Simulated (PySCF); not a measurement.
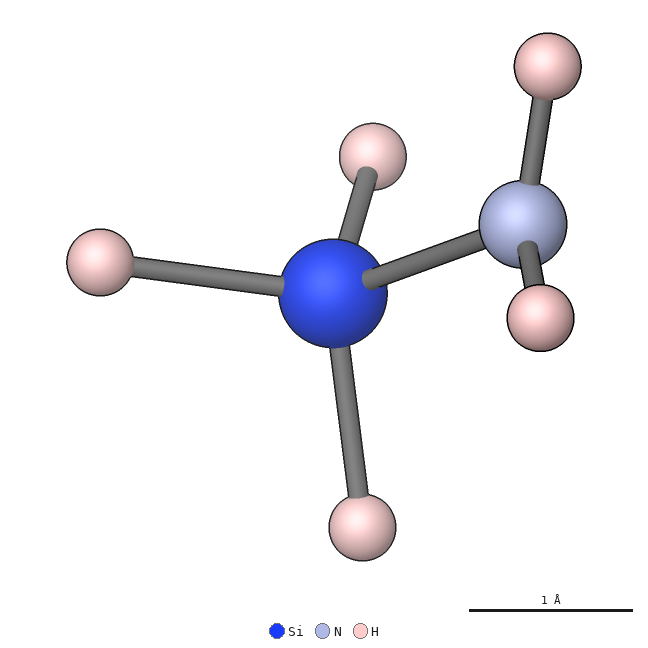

Simulated data, not a measurement (program: PySCF).

Every bond is drawn as one stick, whatever its order.

Count the atoms of each element.

H5NSi, 7 atoms: 5 hydrogen, 1 nitrogen and 1 silicon.

Give the symmetry (Schoenflies symbol).

Cs.

How many bonds of each kind are drawn?

3 Si–H, 2 N–H, 1 N–Si. Sticks follow a distance rule.

Time and hardware: a run of the PBE0-D4/def2-TZVP relaxation behind this (7 atoms in its input) took 20 s (wall time) on 4 threads of Arm Neoverse V1. The host was shared with other jobs.
